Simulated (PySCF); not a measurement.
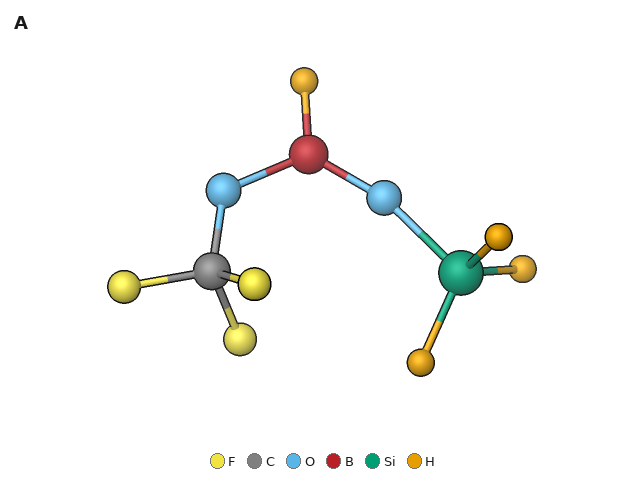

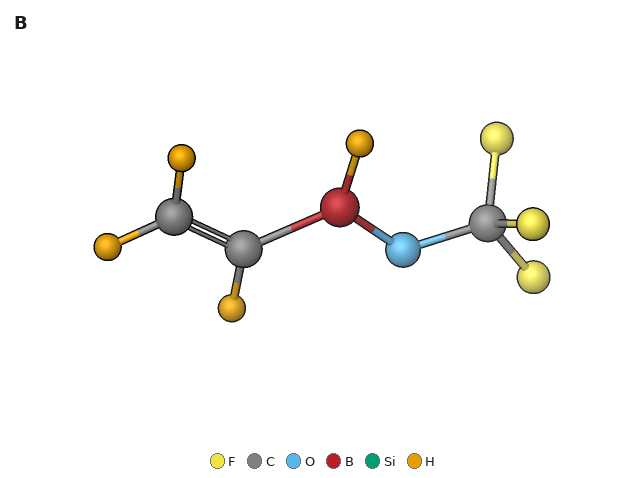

Two related species, optimised with GFN2-xTB; properties computed with PySCF 2.14.0. Both: charge 0, singlet.

**What are A and B?**

A is CH4BF3O2Si (FC(F)(F)OBO[SiH3]), B is C3H4BF3O (C=CBOC(F)(F)F).

Compare them. With CAM-B3LYP/def2-SVPD: dipole moment (D), HOMO–LUMO gap (eV), HOMO energy (Kohn–Sham orbital) (eV), lowest vertical singlet excitation (eV), mean static polarisability (bohr³). With GFN2-xTB: mean B–H length (Å), mean B–O length (Å).

```json
{"quantity": "dipole moment (D)", "A": "2.34", "B": "2.95"}
{"quantity": "HOMO–LUMO gap (eV)", "A": "11.41", "B": "9.14"}
{"quantity": "HOMO energy (Kohn–Sham orbital) (eV)", "A": "−10.80", "B": "−10.04"}
{"quantity": "lowest vertical singlet excitation (eV)", "A": "7.71", "B": "5.90"}
{"quantity": "mean static polarisability (bohr³)", "A": "59.9", "B": "58.5"}
{"quantity": "mean B–H length (Å)", "A": "1.169", "B": "1.174"}
{"quantity": "mean B–O length (Å)", "A": "1.349", "B": "1.374"}
```

Each is one conformer, and no frequency run is at hand to confirm it as a minimum.

The geometry is semi-empirical. Around B, Si such bond lengths and angles can be off by a tenth of an ångström or more and by several degrees, and values that hang on the shape move with them.

Run times: of two timed runs behind this (TDDFT CAM-B3LYP/def2-SVPD; inputs of 12 atoms), the shorter took 47 s of wall time and the longer 57 s, on one thread of Arm Neoverse V1. The hosts were shared, so the times are rough.
